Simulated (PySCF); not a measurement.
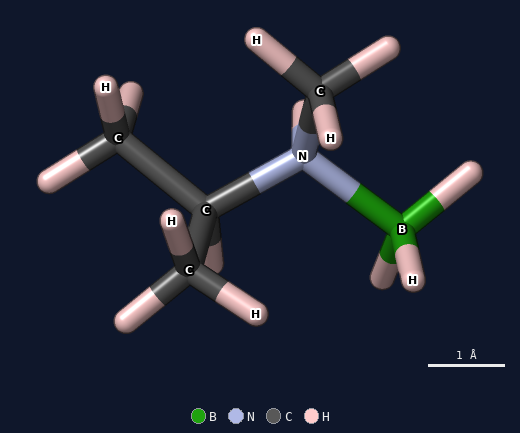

The input geometry (stick view, seen on its broad side).

## Run report: C4H14BN, excited-state calculation

System: C4H14BN.
Method: TDDFT PBE0/def2-SVPD, vertical, gas phase, core orbitals frozen in the response (PySCF 2.14.0).

The geometry comes from this level: GFN2-xTB.

The input
```
{"job": {"kind": "uv", "xc": "PBE0", "basis": "def2-SVPD", "nstates": 6, "ntriplets": 2}, "charge": 0, "multiplicity": 1}
B      1.703855    -1.162645    -0.473764
N      0.734838     0.156350    -0.267397
C      1.051548     0.839152     0.982370
C     -0.701005    -0.116350    -0.477398
C     -1.316489    -0.867804     0.695546
C     -1.477322     1.166203    -0.776273
H      1.388020    -1.635988    -1.522842
H      2.817296    -0.732774    -0.491352
H      1.518216    -1.900244     0.441930
H      1.033666     0.749595    -1.036555
H      2.105862     1.105838     0.974546
H      0.455644     1.743460     1.123596
H      0.888574     0.158168     1.813818
H     -0.741380    -0.764662    -1.358845
H     -0.687151    -1.711800     0.960525
H     -1.439456    -0.222186     1.562027
H     -2.296034    -1.243600     0.411600
H     -2.494925     0.917542    -1.065624
H     -1.529591     1.813905     0.096688
H     -1.019315     1.718518    -1.595631
```

The first line tells a small driver script what to run in PySCF; the rest is the geometry in Å.

Run as:
```bash
OMP_NUM_THREADS=1 python <driver script> task.json out
```

What the program printed
```
coarse grid: 15176 points
cycle   1  E = -239.8917765131  dE =  3.148e-01  |g| = 4.531e-01  |ddm| = 7.051e+00
cycle   2  E = -239.9040263200  dE = -1.225e-02  |g| = 4.353e-01  |ddm| = 2.027e+00
cycle   3  E = -239.9561304463  dE = -5.210e-02  |g| = 4.874e-02  |ddm| = 8.943e-01
cycle   4  E = -239.9565065428  dE = -3.761e-04  |g| = 2.658e-02  |ddm| = 1.008e-01
cycle   5  E = -239.9566668671  dE = -1.603e-04  |g| = 4.625e-03  |ddm| = 5.410e-02
cycle   6  E = -239.9566717747  dE = -4.908e-06  |g| = 1.500e-03  |ddm| = 1.141e-02
final grid: 142240 points
cycle   7  E = -239.9907920719  dE = -1.185e-04  |g| = 9.822e-03  |ddm| = 3.798e-01
cycle   8  E = -239.9907877795  dE =  4.292e-06  |g| = 1.070e-02  |ddm| = 5.314e-02
cycle   9  E = -239.9908177244  dE = -2.994e-05  |g| = 1.158e-03  |ddm| = 1.841e-02
cycle  10  E = -239.9908180164  dE = -2.920e-07  |g| = 3.739e-04  |ddm| = 2.875e-03
cycle  11  E = -239.9908180443  dE = -2.790e-08  |g| = 1.090e-04  |ddm| = 1.042e-03
cycle  12  E = -239.9908180469  dE = -2.640e-09  |g| = 2.502e-05  |ddm| = 3.045e-04
cycle  13  E = -239.9908180471  dE = -1.610e-10  |g| = 4.172e-06  |ddm| = 6.677e-05
```

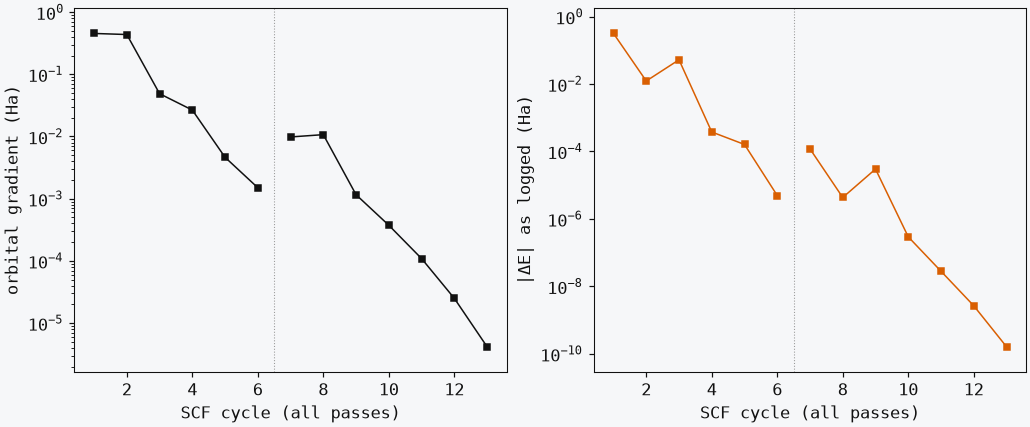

Convergence of the self-consistent field: orbital gradient and size of the energy change against the SCF cycle. The dotted line marks the change from a coarse to the final integration grid. The first 6 cycles use a coarse grid, the final grid takes over at cycle 7, and the field converges after 13 cycles in all.

```
converged SCF energy = -239.9908180471

Static polarisability (au): isotropic 75.805, principal 71.596 73.755 82.065

Singlet excitations
state   eV       nm        f      main configurations
  1   6.8420    181.2   0.01580   H->L 0.90
  2   6.9067    179.5   0.01482   H-1->L 0.92
  3   7.7349    160.3   0.00600   H->L+1 0.68, H-1->L+1 0.26
  4   7.7596    159.8   0.00842   H-1->L+1 0.69, H->L+1 0.25
  5   7.9968    155.0   0.01801   H->L+2 0.82
  6   8.0148    154.7   0.02406   H-1->L+2 0.57, H->L+3 0.35

Triplet excitations (Tamm-Dancoff, eV): 6.7403 6.8023
```

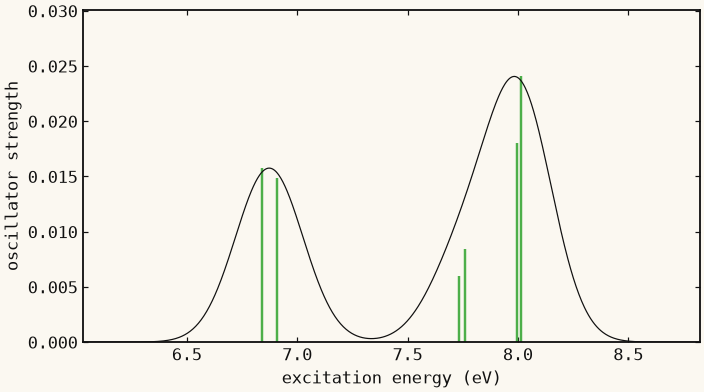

Computed excitations as sticks (degenerate states added up, dark ones marked on the axis), with a Gaussian envelope of 0.35 eV full width at half maximum, scaled to the tallest. Of the 6 states the lowest lies at 6.84 eV (f = 0.016); the strongest line is at 8.01 eV, or 155 nm (f = 0.024).

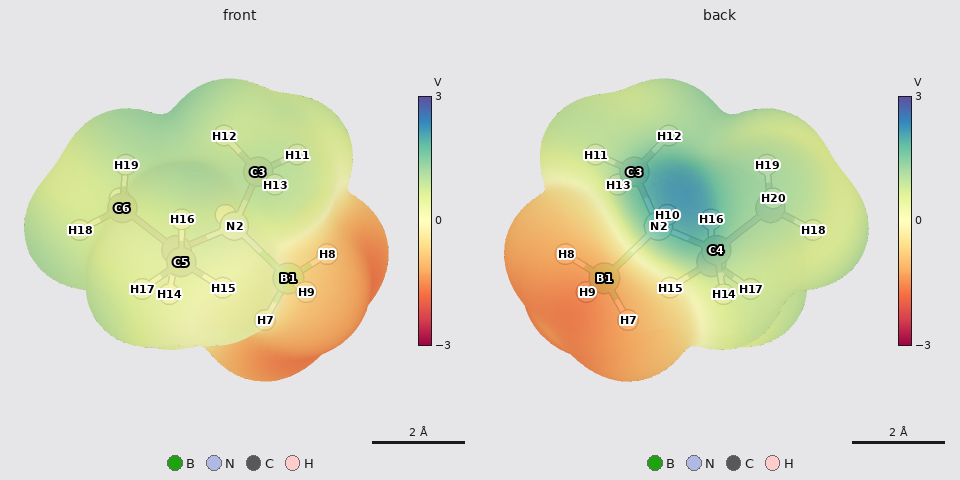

The molecular electrostatic potential painted on the density surface at 0.002 e/bohr³, seen at a tilt and from behind; the colour scale runs from red (negative) to blue (positive). Its dipole moment is 5.15 D.

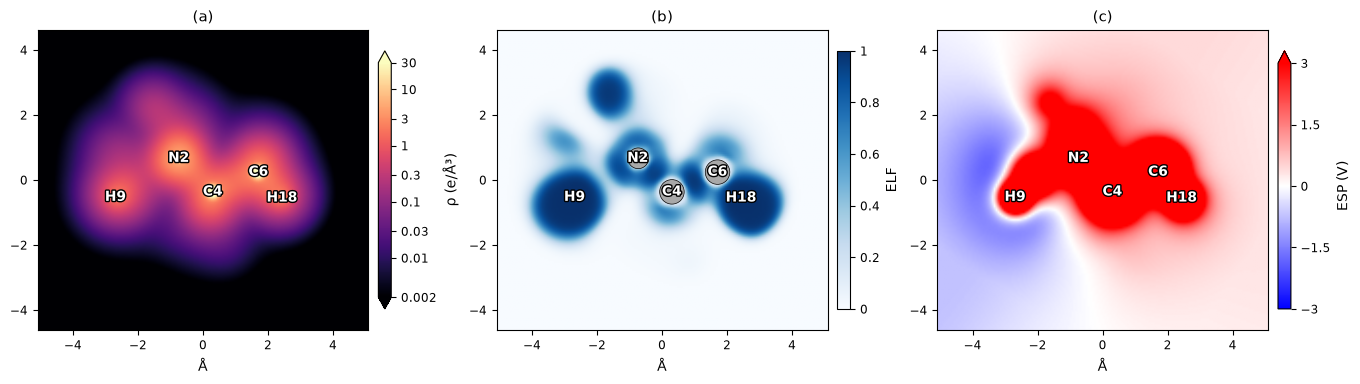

(a) total electron density; (b) ELF; (c) electrostatic potential on the plane of atoms C4, C6 and H18. Grey discs, where drawn, cover atomic cores. Atoms in the plane: N, C and H. C–N (1.48 Å): ρ is about 1.9 e/Å³ halfway; the ELF peaks at about 0.95 between the atoms, as expected for localised, shared-pair bonding.

Key numbers

- outcome: converged
- total energy: −239.990818 hartree
- HOMO: −7.65 eV
- LUMO: 0.21 eV
- dipole moment: 5.15 D
- mean polarisability: 75.81 a.u.
- lowest singlet excitation: 6.84 eV
- hardware: 1 CPU thread, shared host
- wall time: 32 s
- peak memory: 0.89 GiB

Hardware: one thread of Intel Xeon Platinum 8488C. The machine was shared with other jobs.
